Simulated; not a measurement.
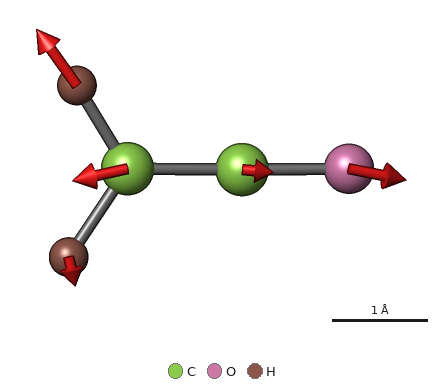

This is a relaxation of C2H2O (coarse preliminary run). The starting structure is drawn; red arrows show the displacements, 10 times their true length. The two geometries are superimposed by the best rigid fit.

Style: ball-and-stick. Shown at a tilt.

The start comes from a force field.

Level of theory: RKS PBE-D4/def2-SVP.

The input:
```yaml
crystal:
  periodic: [false, false, false]
  atoms:
    - {symbol: C, position_ang: [-0.331000, 0.238300, -0.246000]}
    - {symbol: C, position_ang: [0.516400, -0.419900, 0.356700]}
    - {symbol: O, position_ang: [1.302900, -1.050300, 0.901500]}
    - {symbol: H, position_ang: [-1.162100, -0.192400, -0.707700]}
    - {symbol: H, position_ang: [-0.276300, 1.350600, -0.345900]}
basis:
  gaussian: {orbitals: def2-SVP}
hamiltonian: {xc: pbe, dispersion: d4}
relax: {f_tol: 0.03, max_steps: 200}
```

### Describe the change and its energy.

The atom that moves furthest after the best rigid fit is H4 (0.075 Å). By element the largest moves are H 0.075 Å, O 0.065 Å, C 0.061 Å. Among the contacts that change: C1–C2 1.231 → 1.324 Å, C1–H4 1.044 → 1.099 Å, C2–O3 1.146 → 1.176 Å, C1–H5 1.118 → 1.099 Å. Among the angles between lasting bonds that change: H4–C1–H5 114.2° → 120.4°, C2–C1–H4 123.0° → 119.8°. After 4 accepted moves (5 points after the start) the energy has fallen by 42.6 kJ/mol. The largest force component goes from 5.6 to 0.015 eV/Å. The line search rejected the trial step at point 2 of the run, counted from 0. The run took roughly 6 core-seconds on a shared host.
